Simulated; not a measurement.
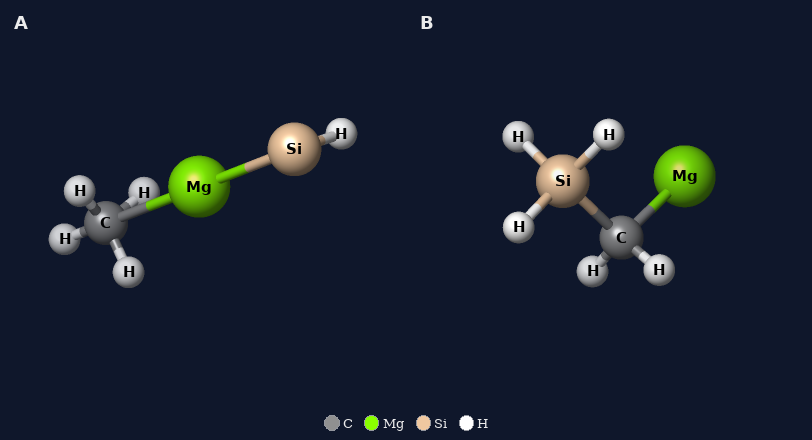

2 stationary structures of one formula. The species has charge +1 and is a spin singlet. Geometries: PBE0-D4/def2-TZVP. Electronic energies: r2SCAN-D4/def2-TZVPP, without zero-point energy. No frequency run is at hand to confirm each as a minimum. Each is one conformer, not always the lowest.

### Which is lowest in energy, and by how much?

B is lowest (Cs); A lies 23.9 kcal/mol above it.

Give E(B) − E(A) in kcal/mol at these levels too: RHF-CCSD(T) (frozen core)/def2-TZVPP; r2SCAN-D4/def2-TZVPP; PBE0-D4/def2-TZVP; PBE0-D4/def2-TZVPP; PBE-D4/def2-TZVPP; ωB97M-V/def2-TZVPP; B3LYP-D4/def2-TZVPP.

```json
{"level": "RHF-CCSD(T) (frozen core)/def2-TZVPP", "E(B) − E(A) (kcal/mol)": "−20.4"}
{"level": "r2SCAN-D4/def2-TZVPP", "E(B) − E(A) (kcal/mol)": "−23.9"}
{"level": "PBE0-D4/def2-TZVP", "E(B) − E(A) (kcal/mol)": "−21.2"}
{"level": "PBE0-D4/def2-TZVPP", "E(B) − E(A) (kcal/mol)": "−20.8"}
{"level": "PBE-D4/def2-TZVPP", "E(B) − E(A) (kcal/mol)": "−19.2"}
{"level": "ωB97M-V/def2-TZVPP", "E(B) − E(A) (kcal/mol)": "−19.5"}
{"level": "B3LYP-D4/def2-TZVPP", "E(B) − E(A) (kcal/mol)": "−19.7"}
```

Cost: 14 timed runs behind this (inputs of 8 atoms) needed 1.6 to 92 s of wall time each (median 2.9 s), on 2 threads of Intel Xeon at 2.7 GHz. For example: PBE-D4/def2-TZVPP (2 runs), 1.6 to 1.7 s each; PBE0-D4/def2-TZVP (2 runs), 21 to 92 s each. This isn't a like-for-like benchmark. The hosts were shared, and the program was a development build.
